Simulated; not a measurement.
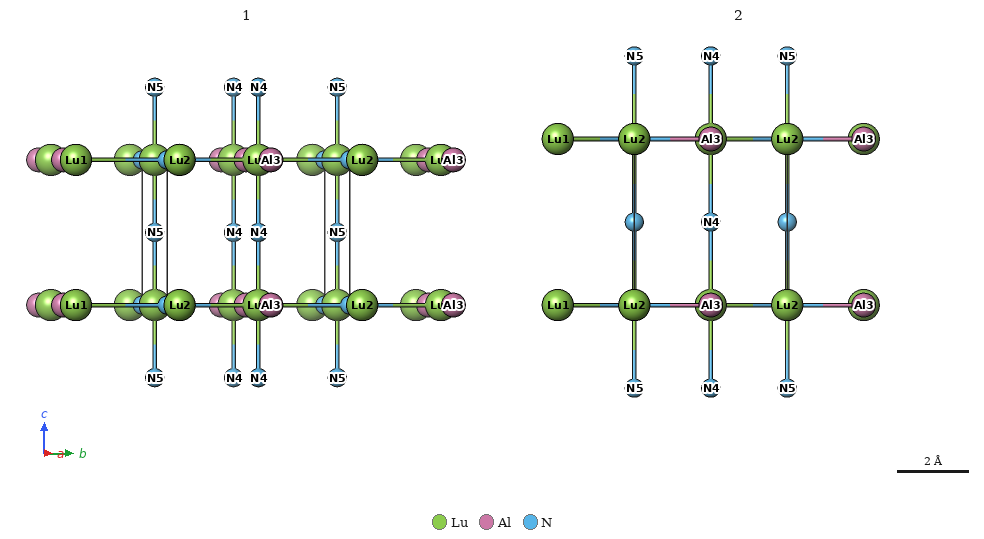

Two geometries of solid Lu2AlN3 (a generated structure, set up in Cmmm) (coarse preliminary run), drawn at one scale. One is the start of a relaxation, the other its converged end. Style: ball-and-stick. Shown: the cell of the calculation, along the a axis.

Method: DFT PBE, scalar-relativistic, plane waves, PAW. (plane-wave cutoff 420 eV; k-point mesh 4 × 4 × 4; occupations gaussian; smearing width 0.1 eV; no spin polarisation; cell and atoms relaxed; force threshold 0.04 eV/Å; at most 70 steps)

**Which geometry has the lower energy?**

Structure 1 is the relaxed one. The atoms keep their places relative to the cell (all moves are under 0.005 Å). The drawn cell changes as follows: a = b 4.777 → 5.427 Å (+13.6 %), c 4.727 → 4.133 Å (−12.6 %), γ 114.3° → 99.3°; the volume changes by +22.2 %. Among the contacts that change: Lu–Lu 2.591 → 3.513 Å, Al–N 2.591 → 3.513 Å, Al–Lu 2.388 → 2.713 Å, Lu–N 2.388 → 2.713 Å. Bond angles that change, for instance: Lu–N–Lu 114.3° → 99.3°, Lu–N–Lu 65.7° → 80.7°. The space group stays Cmmm (No. 65). After 11 accepted moves (15 points after the start) the energy has fallen by 645 meV per atom. All forces vanish by symmetry, so only the cell relaxes. Pressure: 12.86 GPa at the start and 0.04 GPa at the end. The line search rejected the trial step at point 5 of the run. At 3 points the geometry stayed and the basis and grid were re-selected for the new cell (energy shift of 43.0 meV per atom at most each time).

Cost: the PBE cell relaxation behind this (6 atoms in its input) took 2.5 min of wall time on one thread of Arm Neoverse V1, with a peak memory of 0.42 GiB. The command was `dft run input.yaml --threads 1 --pin off --max-ram 2560MiB --backend cpu --events-out ev --progress --plain --runs-dir out`. The host was shared, and the program was a development build.
